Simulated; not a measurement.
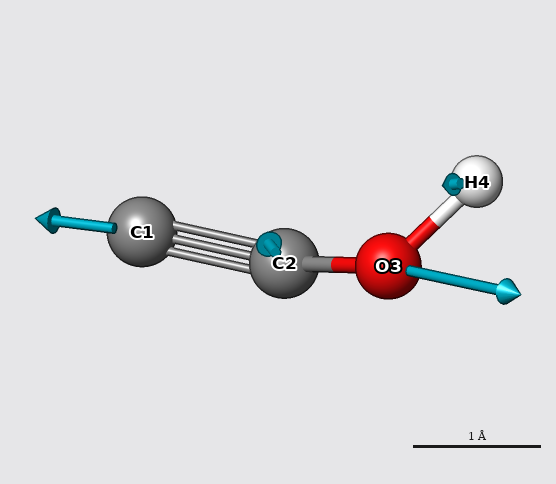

Arrows show the forces on the atoms, 0.2 Å of arrow for 1 eV/Å; forces under a tenth of the largest aren't drawn. Charge 0, doublet. Level of theory: r2SCAN-D4/def2-TZVPP.

On which atom is the force largest, and how large is it?

Answer. On O3: 6.40 eV/Å.

Which bond do the forces act along most?

Answer. C2–O3, now 1.207 Å: the forces push its atoms apart, so a first step downhill lengthens it.

List the force components in the frame of the picture (x right, y up, z towards the viewer), in eV/Å.

| atom | Fx | Fy | Fz |
| --- | --- | --- | --- |
| C1 | −3.19 | 0.40 | −1.85 |
| C2 | −0.51 | 0.65 | −1.78 |
| O3 | 4.46 | −0.96 | 4.48 |
| H4 | −0.76 | −0.09 | −0.85 |

The r2SCAN-D4/def2-TZVPP run behind this (4 atoms in its input) needed 1.9 s (wall time) on 4 threads (processor not recorded). The program was a development build.
